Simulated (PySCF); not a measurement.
C2H4Cl4Si2 (cyclo-(Cl2SiCH2)2)

Input

```
{"job": {"kind": "nmr", "xc": "PBE0", "basis": "pcSseg-1"}, "charge": 0, "multiplicity": 1}
Si    -1.225697    -0.129115    -0.370719
Cl    -2.306259     1.342192    -1.322527
Cl    -2.391969    -1.803035    -0.108028
C     -0.406924     0.461597     1.221180
Si     1.244088     0.125622     0.374826
Cl     2.376588    -1.304171     1.329685
Cl     2.364054     1.826613     0.085348
C      0.424511    -0.493303    -1.206458
H     -0.593923     1.512511     1.486837
H     -0.605971    -0.172269     2.098557
H      0.602511    -1.555469    -1.432565
H      0.634460     0.106056    -2.105146
```

Launched as:

```sh
OMP_NUM_THREADS=1 python probes_run.py task.json out
```

Geometry: PBE0-D3(BJ)/def2-SVP.

Level of theory: PBE0/pcSseg-1, SCF density, gas phase, non-relativistic in PySCF 2.14.0.

Q: What can the converged electron density and electron localisation function tell about the bonding?

A: Si–Cl (2.06 Å): the density is about 0.91 e/Å³ at the midpoint; the ELF peaks at about 0.90 between the atoms (a polar covalent bond).

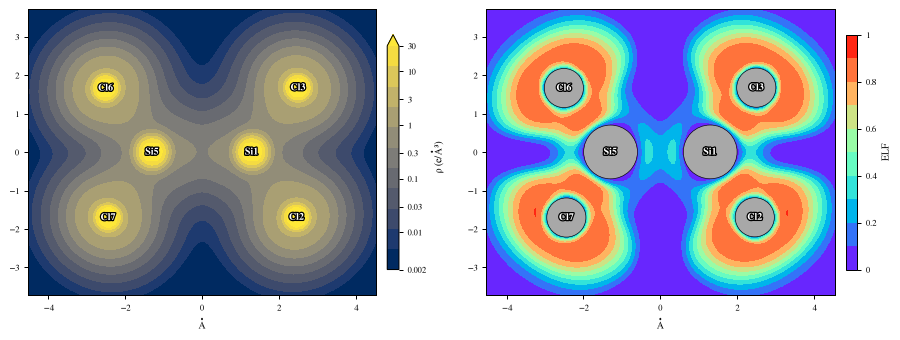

Computed electron density and electron localisation function on the plane of atoms Cl2, Si1 and Cl3, in this order. Grey discs cover the atomic cores in the ELF map. 

The PBE0/pcSseg-1 NMR shielding run behind this (12 atoms in its input) took 60 s (wall time) on one thread of Arm Neoverse N1, with a peak memory of 1.1 GiB. The host was shared with other jobs, which can slow a run.
